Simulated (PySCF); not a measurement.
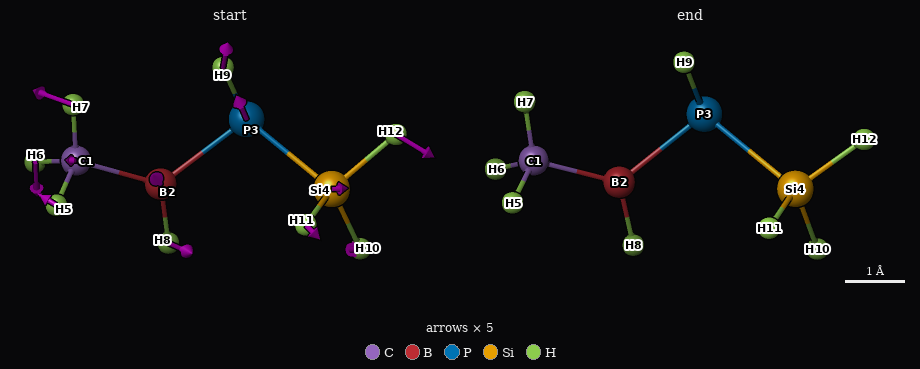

The structure of CH8BPSi before (left) and after (right) a relaxation, at one scale. The purple arrows give the displacements, 5 times their true length.

Style: ball-and-stick. Shown at a tilt.

The start comes from GFN2-xTB. Its atoms were then displaced at random by about 0.01 Å.

These are results of PBE0-D3(BJ)/def2-SVP geometry optimisation, gas phase in PySCF, not measurements. 

Question: What changed between the two?

Answer: The energy falls by 0.167 eV in 5 geometry steps. The atom that moves furthest after the best rigid fit is H7 (0.21 Å). Largest moves by element: H 0.21 Å, P 0.13 Å, B 0.11 Å, Si 0.07 Å, C 0.05 Å. Among the contacts that change: P3–Si4 2.182 → 2.245 Å, C1–H6 1.055 → 1.104 Å, Si4–H11 1.454 → 1.495 Å, B2–H8 1.173 → 1.213 Å. Bond angles that change, for instance: P3–Si4–H12 105.3° → 108.7°, P3–Si4–H11 116.8° → 114.3°, B2–P3–H9 101.5° → 104.0°. The run took 21 s on 1 thread of Arm Neoverse V1 (shared host).
